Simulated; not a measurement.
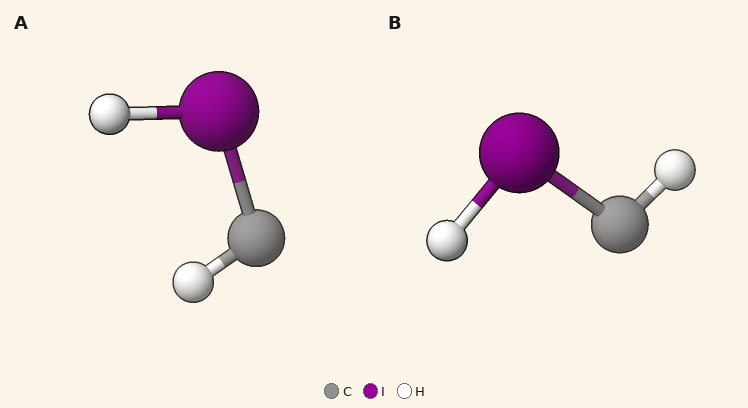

2 stationary structures of one formula. State: charge +1, singlet. Geometries: PBE0-D4/def2-TZVP. Electronic energies: RHF-CCSD(T) (frozen core)/def2-TZVPP, without zero-point energy. No frequency run is at hand to confirm each as a minimum.

**Rank them by energy, lowest first.**

B is lowest (Cs); A lies 0.066 eV above it (Cs).

Cost: two timed runs behind this (CCSD(T)/def2-TZVPP; inputs of 4 atoms) took 7 s of wall time each, on 2 threads of Arm Neoverse V1. The hosts were shared, and the program was a development build.
